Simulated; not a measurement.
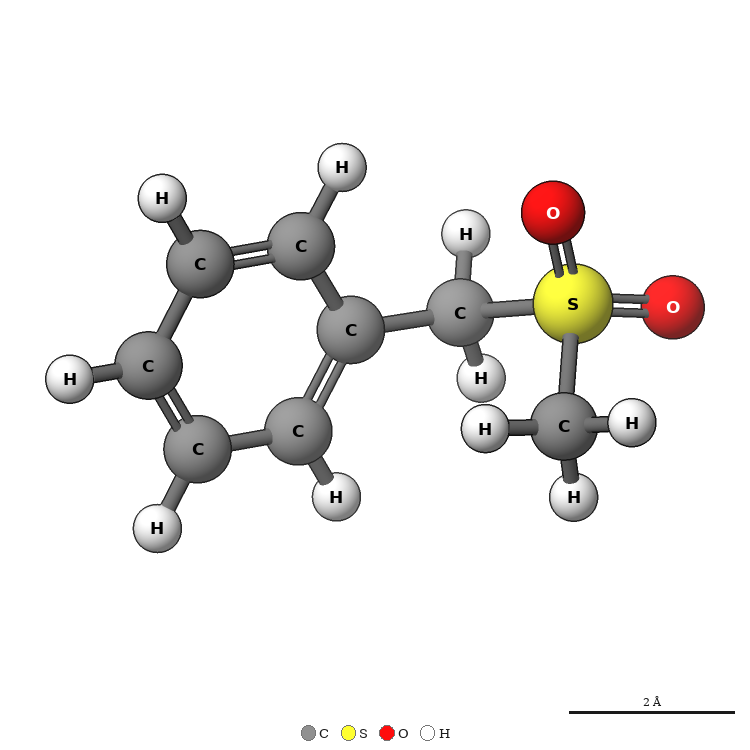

The structure as it stands in the input.

The calculation was set up as follows.

```yaml
crystal:
  periodic: [false, false, false]
  atoms:
    - {symbol: C, position_ang: [0.700957, -1.983558, -1.404076]}
    - {symbol: S, position_ang: [0.614502, -0.441189, -2.265396]}
    - {symbol: O, position_ang: [1.855846, 0.253593, -2.054496]}
    - {symbol: O, position_ang: [0.153155, -0.692707, -3.603523]}
    - {symbol: C, position_ang: [-0.685658, 0.463618, -1.421408]}
    - {symbol: C, position_ang: [-0.477617, 0.600398, 0.051111]}
    - {symbol: C, position_ang: [-1.270924, -0.121704, 0.936908]}
    - {symbol: C, position_ang: [-1.072780, -0.022147, 2.305377]}
    - {symbol: C, position_ang: [-0.074062, 0.801164, 2.801765]}
    - {symbol: C, position_ang: [0.721045, 1.525160, 1.924365]}
    - {symbol: C, position_ang: [0.521674, 1.427309, 0.557423]}
    - {symbol: H, position_ang: [0.961941, -1.803384, -0.362738]}
    - {symbol: H, position_ang: [1.488218, -2.549636, -1.902623]}
    - {symbol: H, position_ang: [-0.251227, -2.504598, -1.494189]}
    - {symbol: H, position_ang: [-1.618941, -0.046173, -1.664355]}
    - {symbol: H, position_ang: [-0.674026, 1.425351, -1.942013]}
    - {symbol: H, position_ang: [-2.056046, -0.764044, 0.550714]}
    - {symbol: H, position_ang: [-1.701363, -0.587053, 2.984029]}
    - {symbol: H, position_ang: [0.083647, 0.880923, 3.871077]}
    - {symbol: H, position_ang: [1.502792, 2.170888, 2.307240]}
    - {symbol: H, position_ang: [1.154566, 1.978388, -0.127892]}
basis:
  gaussian: {orbitals: "6-31G*"}
hamiltonian: {xc: {name: PBE}}
md: {timestep: 1 fs, n_steps: 30, ensemble: nvt_langevin, temperature: 300, initial_velocities: maxwell_boltzmann, friction: 0.01, seed: 455}
```

It was started with:

```sh
dft run in.yaml --threads 4 --pin off --events-out ev --progress --plain --max-ram 66560MiB --backend cuda --devices 0, --max-vram 37GiB
```

What the program printed (its end):

```
mean field -23366.11182150 eV, -858.6887713206 hartree, gradient 1.6e-5 eV, S^2 0.000000; 1 other end points of the search recorded, 0 dependent functions left out
the calculation of the forces begins
reference -23366.11185263 eV, -858.6887724645 hartree; 45, 45 occupied and 144, 144 virtual orbitals, 2232 factors
md step    30: t =    30.00 fs  T =   208.7 K  F+E_penalty+E_count = -23366.11182150 eV  E_kin = 0.566587 eV  (58 SCF iters)
Total energy: -23366.11185263 eV, -858.6887724645 hartree
Atom 0 at     0.748215    -2.078532    -1.416993 Å, force     1.171261    -0.112984    -1.298105 eV/Å
Atom 1 at     0.601754    -0.424786    -2.309429 Å, force    -1.411356    -0.968486     1.691728 eV/Å
Atom 2 at     1.817753     0.339011    -2.047415 Å, force     1.395754     0.674644    -0.090660 eV/Å
Atom 3 at     0.135837    -0.759770    -3.659149 Å, force    -0.279598     0.014995    -1.007568 eV/Å
Atom 4 at    -0.798425     0.618945    -1.385279 Å, force    -1.090406    -2.053852    -0.649849 eV/Å
Atom 5 at    -0.569852     0.632760     0.084858 Å, force     1.228911    -0.573620     0.998192 eV/Å
Atom 6 at    -1.305396    -0.143299     1.053052 Å, force     1.124994     1.911261    -1.513925 eV/Å
Atom 7 at    -1.021326    -0.015556     2.395760 Å, force     1.132085     1.057658    -0.568535 eV/Å
Atom 8 at    -0.004916     0.874197     2.798647 Å, force    -0.192657    -0.288182     1.122128 eV/Å
Atom 9 at     0.839663     1.534989     1.906182 Å, force    -0.784778    -0.735047    -0.412281 eV/Å
Atom 10 at     0.605622     1.320474     0.540956 Å, force    -0.831446     0.772013    -0.265601 eV/Å
Atom 11 at     1.140462    -1.984268    -0.404578 Å, force    -0.194872     0.274196     0.349935 eV/Å
Atom 12 at     1.513084    -2.706350    -2.008524 Å, force    -0.987098     0.972277     0.466891 eV/Å
Atom 13 at    -0.223883    -2.559786    -1.484325 Å, force    -0.367440    -0.217590     0.169776 eV/Å
Atom 14 at    -1.827705     0.222223    -1.756023 Å, force     1.510783     0.438863     0.654762 eV/Å
Atom 15 at    -0.605147     1.573541    -1.848478 Å, force     0.094046     0.721624    -0.357198 eV/Å
Atom 16 at    -2.201114    -0.586107     0.722181 Å, force    -1.259842    -1.132889    -0.457627 eV/Å
Atom 17 at    -1.618823    -0.526567     3.101022 Å, force    -0.740678    -0.596209     1.084552 eV/Å
Atom 18 at     0.063591     1.065238     3.874912 Å, force     0.274383    -0.010194     0.067411 eV/Å
Atom 19 at     1.598285     2.230915     2.246285 Å, force     0.309828     0.085585     0.107816 eV/Å
Atom 20 at     1.224131     1.878009    -0.174330 Å, force    -0.101876    -0.234062    -0.091843 eV/Å
Dipole moment:    -0.377443    -0.174288     0.732422 e Å
```

The calculation finished and met its thresholds.

Timing: the calculation behind this (21 atoms in its input) took 40 s of wall time on one NVIDIA H100 GPU, with 4 threads of AMD EPYC 7R13. The host and GPU were shared, and the program was a development build.
